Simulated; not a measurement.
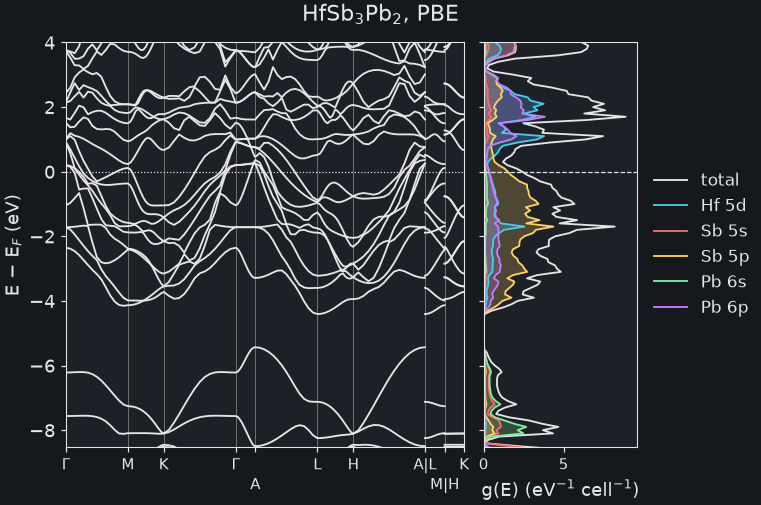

Band structure and density of states. Energies are counted from the Fermi level. The partial curves are projected on Löwdin-orthogonalised atomic shells.

Input of the run:

```
crystal:
  lattice:
    - [4.2668017197, 0.0, 0.0]
    - [-2.1334008599, 3.6951586821, 0.0]
    - [0.0, 0.0, 11.6719802856]
  atoms:
    - { symbol: Hf, position: [0.0, 0.0, 0.0] }
    - { symbol: Sb, position: [0.0, 0.0, 0.5] }
    - { symbol: Sb, position: [0.3333333333, 0.6666666667, 0.1391512344] }
    - { symbol: Sb, position: [0.6666666667, 0.3333333333, 0.8608487656] }
    - { symbol: Pb, position: [0.3333333333, 0.6666666667, 0.6668495065] }
    - { symbol: Pb, position: [0.6666666667, 0.3333333333, 0.3331504935] }
basis:
  ecutwfc: 420
kpoints:
  mp_grid: { grid: [12, 12, 4] }
  band_path:
    path:
      - [[0.0, 0.0, 0.0], [0.5, 0.0, 0.0], [0.33333333, 0.33333333, 0.0], [0.0, 0.0, 0.0], [0.0, 0.0, 0.5], [0.5, 0.0, 0.5], [0.33333333, 0.33333333, 0.5], [0.0, 0.0, 0.5]]
      - [[0.5, 0.0, 0.5], [0.5, 0.0, 0.0]]
      - [[0.33333333, 0.33333333, 0.5], [0.33333333, 0.33333333, 0.0]]
    npoints: 14
hamiltonian:
  xc: pbe
scf:
  occupations: { method: gaussian, width: 0.1 }
  n_extra_bands: 15
output:
  forces: true
  stress: true
  eigenvalues: true
  populations: true
  dos: { projected: true, de: 0.02, nscf_kmesh: { grid: [15, 15, 5] } }
  bader: true
  write_density: true
  write_potential: true
  elf: true
  volumetric_format: npy
```

Run as:
```bash
dft run input.yaml --threads 1 --pin off --max-ram 2560MiB --backend cpu --events-out ev --progress --plain --runs-dir out
```

**Is there a gap at the Fermi level?**

A metal: 6 bands cross the Fermi level along this path.

**What is the density of states at the Fermi level?**

The density of states at the Fermi level isn't well fixed here: it changes fast, and within 0.3 eV it runs from 1.2 to 3.5 per eV and cell.

The structure is an invented one, so it need not be a known or stable phase. Spin-orbit coupling is left out, which matters for Pb and Hf.

The PBE single point behind this (6 atoms in its input) took 2.8 min of wall time on one thread of Arm Neoverse V2, with a peak memory of 1.2 GiB. The host was shared, so the time is rough. The program was a development build.
